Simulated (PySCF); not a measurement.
# Zr: atomic calculation

Zr, configuration 1s2 2s2 2p6 3s2 3p6 3d10 4s2 4p6 4d2 5s2, multiplicity 3. Computed at this level: unrestricted HF, aug-cc-pVDZ-PP with ECP28, scalar-relativistic core potential (PySCF).

### Input file
```python
from pyscf import gto, scf, dft, mp, cc
import basis_set_exchange as bse
txt = bse.get_basis("aug-cc-pVDZ-PP", elements=["Zr"], fmt="nwchem", header=False)
cut = txt.index("\nECP")
mol = gto.M(atom="Zr 0 0 0", charge=0, spin=2, symmetry="D2h",
            basis=gto.basis.parse(txt[:cut]),
            ecp={"Zr": gto.basis.parse_ecp(txt[cut:])})
mf = scf.UHF(mol)
mf.irrep_nelec = {'Ag': (3, 2), 'B1g': (1, 0), 'B1u': (1, 1), 'B2u': (1, 1), 'B3u': (1, 1)}
mf.kernel()
```

The script is an equivalent of what the driver set up; the driver computed the properties (radii, ⟨L²⟩, response) afterwards. It also set what the script leaves out: max_cycle = 50, level_shift = 0.1, guess = minao. It held the occupations shell by shell, which the script's counts by irreducible representation don't always enforce.

Hardware: 1 thread of Arm Neoverse V1, 23 GiB of memory available, shared host.

Launched within a batch (the task file carries these settings):
```bash
OMP_NUM_THREADS=1 python <driver script> TASK.json OUT
```

### The program's output (extracts)
```
damping factor = 0
level_shift factor = 0.1
DIIS = <class 'pyscf.scf.diis.CDIIS'>
diis_start_cycle = 1
diis_space = 10
diis_damp = 0
SCF conv_tol = 1e-09
SCF conv_tol_grad = None
number electrons alpha = 7  beta = 5
irrep_nelec {'Ag': (3, 2), 'B1g': (1, 0), 'B2g': (0, 0), 'B3g': (0, 0), 'Au': (0, 0), 'B1u': (1, 1), 'B2u': (1, 1), 'B3u': (1, 1)}
alpha HOMO (B1g) = 0.147258893912537  LUMO (B3u) = 0.123166136790867

WARN: HOMO 0.147258893912537 >= LUMO 0.123166136790867

cycle= 1 E= -45.6264112121499  delta_E= 0.661  |g|= 0.419  |ddm|= 5.54
alpha HOMO (Ag) = -0.351905760496102  LUMO (B3g) = -0.350997076921

WARN: HOMO -0.351905760496102 >= LUMO -0.350997076921

cycle= 2 E= -46.1797726657008  delta_E= -0.553  |g|= 0.382  |ddm|=  6.9
alpha HOMO (Ag) = -0.31351704355469  LUMO (B3g) = 0.0106722106351417
  HOMO = -0.313517043555  LUMO = 0.0106722106351  gap/eV = 8.82164
cycle= 3 E= -46.2609789850078  delta_E= -0.0812  |g|= 0.191  |ddm|= 2.65
alpha HOMO (Ag) = -0.248839572946491  LUMO (B2u) = 0.106921418076477
  HOMO = -0.221126955455  LUMO = 0.106921418076  gap/eV = 8.92665
cycle= 4 E= -46.2953044680315  delta_E= -0.0343  |g|= 0.0565  |ddm|= 1.07
alpha HOMO (Ag) = -0.229372351948625  LUMO (B3u) = 0.113970137920249
  HOMO = -0.198580350789  LUMO = 0.11397013792  gap/eV = 8.50493
cycle= 5 E= -46.3011455848548  delta_E= -0.00584  |g|= 0.0154  |ddm|= 0.249
alpha HOMO (Ag) = -0.23147832428401  LUMO (B2u) = 0.112522328863638
  HOMO = -0.1996770288  LUMO = 0.112522328864  gap/eV = 8.49538
cycle= 6 E= -46.3019634001306  delta_E= -0.000818  |g|= 0.00632  |ddm|= 0.0724
alpha HOMO (Ag) = -0.229884881352385  LUMO (B3u) = 0.113074652697326
  HOMO = -0.197470010708  LUMO = 0.113074652697  gap/eV = 8.45035
cycle= 7 E= -46.3021291756132  delta_E= -0.000166  |g|= 0.00183  |ddm|= 0.0588
alpha HOMO (Ag) = -0.229915581623739  LUMO (B3u) = 0.113021226198964
  HOMO = -0.197019153669  LUMO = 0.113021226199  gap/eV = 8.43663
cycle= 8 E= -46.3021498219007  delta_E= -2.06e-05  |g|= 0.000954  |ddm|= 0.0216
alpha HOMO (Ag) = -0.230711695944008  LUMO (B2u) = 0.112818077735822
  HOMO = -0.197584747684  LUMO = 0.112818077736  gap/eV = 8.44649
cycle= 9 E= -46.3021531149608  delta_E= -3.29e-06  |g|= 0.00023  |ddm|= 0.0131
alpha HOMO (Ag) = -0.230752993605924  LUMO (B2u) = 0.11280404872671
  HOMO = -0.197578784156  LUMO = 0.112804048727  gap/eV = 8.44595
cycle= 10 E= -46.3021534311895  delta_E= -3.16e-07  |g|= 9.57e-05  |ddm|= 0.00326
alpha HOMO (Ag) = -0.23075247303326  LUMO (B2u) = 0.112816156898605
  HOMO = -0.1975546383  LUMO = 0.112816156899  gap/eV = 8.44562
cycle= 11 E= -46.3021534896265  delta_E= -5.84e-08  |g|= 3.94e-05  |ddm|= 0.0011
alpha HOMO (Ag) = -0.230746318739268  LUMO (B3u) = 0.112821483580456
  HOMO = -0.19754255057  LUMO = 0.11282148358  gap/eV = 8.44544
cycle= 12 E= -46.3021535000551  delta_E= -1.04e-08  |g|= 1.47e-05  |ddm|= 0.00042
alpha HOMO (Ag) = -0.230743744486847  LUMO (B2u) = 0.112822594569123
  HOMO = -0.197541405858  LUMO = 0.112822594569  gap/eV = 8.44543
cycle= 13 E= -46.3021535019965  delta_E= -1.94e-09  |g|= 5.69e-06  |ddm|= 0.000166
alpha HOMO (Ag) = -0.230743208975056  LUMO (B2u) = 0.112822713659796
  HOMO = -0.197542570587  LUMO = 0.11282271366  gap/eV = 8.44547
cycle= 14 E= -46.3021535022692  delta_E= -2.73e-10  |g|= 1.98e-06  |ddm|= 5.52e-05
converged SCF energy = -46.3021535022692  <S^2> = 2.0115894  2S+1 = 3.0077163
```

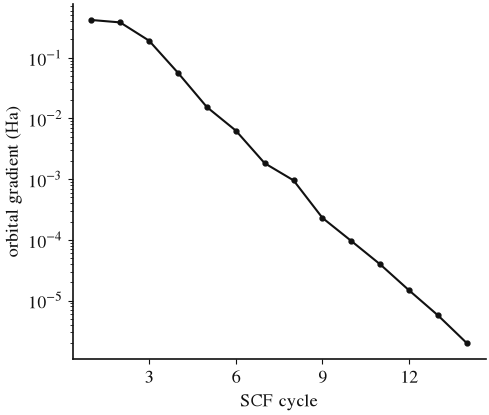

Convergence: orbital gradient against the SCF cycle. The residual falls at every step. It goes from 0.42 to 2.0×10⁻⁶ in 14 steps.

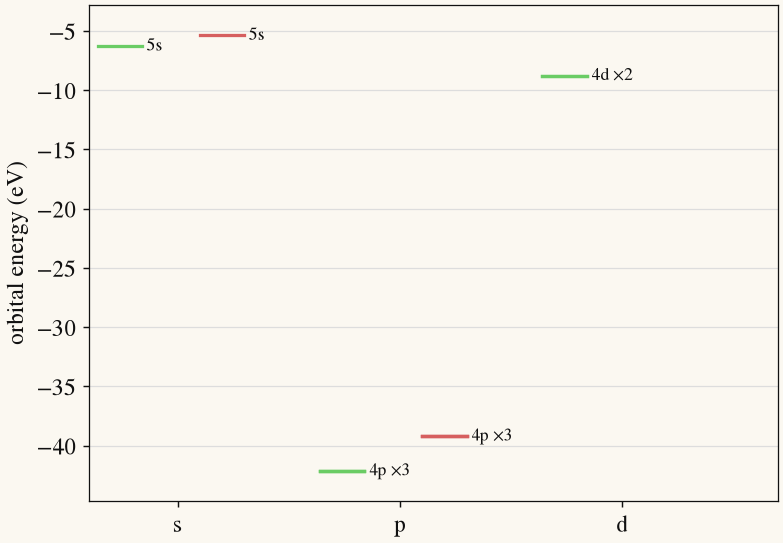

Orbital energies of the mean field, from the top down to −42.1 eV, by angular momentum, α spin at the left of each column and β at the right; ×n counts the orbitals under one label. The highest filled orbital is 5s β at −5.38 eV, the lowest empty one p α at 3.07 eV.

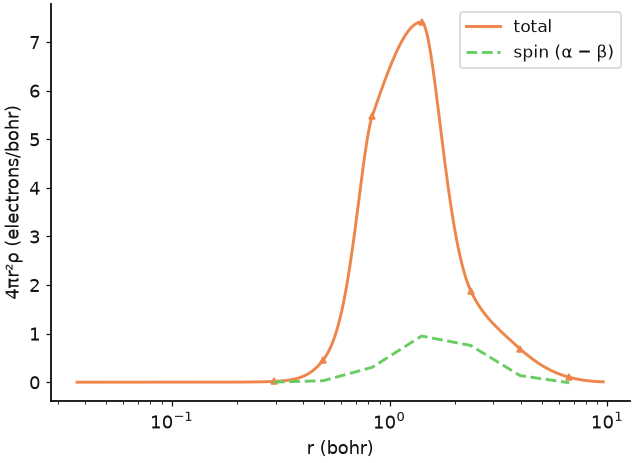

Spherically averaged radial density 4πr²ρ of the mean field (valence electrons alone, under a core potential) and its spin part; markers are the stored points, which are sparse, and the line is a monotone interpolation between them. The largest stored value is 7.41 electrons/bohr at r = 1.4 bohr. Root-mean-square radii of the shells: 4s 1.31, 4p 1.48, 4d 2.36, 5s 4.30 bohr.

### Summary

- outcome: converged
- total energy (valence electrons, under a core potential): −46.302154 hartree
- ⟨S²⟩: 2.012
- ⟨L²⟩: 12.04
- SCF iterations: 14

### Notes

To bear in mind: level shift left on, which raises the virtual orbital energies.

Time and hardware: the PySCF run behind this took 0.42 s of wall time on one thread of Arm Neoverse V1. The machine was shared with other jobs, which can slow a run. Work shared with other runs, such as the integrals, isn't counted.
